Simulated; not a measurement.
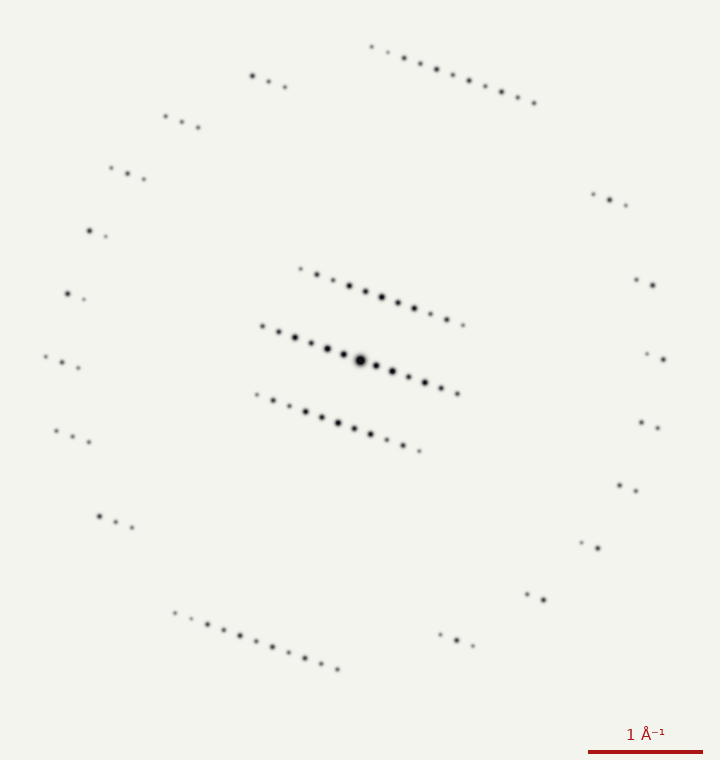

Wide-angle electron diffraction pattern, simulated kinematically at 60 kV (λ = 0.0487 Å, B = 0.2 Å², logarithmic intensity scale). The centre holds the zero-order Laue zone; the ring outside it is the first higher-order Laue zone that is excited.

Crystal: RbPaO2, space group R-3m (No. 166), a = 3.40 Å, c = 19.75 Å (hexagonal axes), zone axis [210]. Structure: coordinates from a relaxation at fixed volume with the program, DFT LDA, scalar-relativistic, plane waves, PAW; the starting structure was generated, so it need not be a known form of this composition.

What radius does the first ring have, and which layer is it?

The repeat along [210] is 5.884 Å. The first occupied layer is hu + kv + lw = 1, H = 1/5.884 = 0.1700 Å⁻¹ above the zero layer, and the ring has radius G ≈ (2H/λ)^½ = 2.64 Å⁻¹.

What symmetry do the zero layer and the whole pattern have?

Zero layer: 2mm. With the outer ring, and with Friedel's law holding in this kinematic picture: m.

Timing: the LDA fixed-volume relaxation behind this (4 atoms in its input) needed 31 s (wall time) on 4 threads of Arm Neoverse N1, with a peak memory of 0.62 GiB. The host was shared, and the program was a development build.
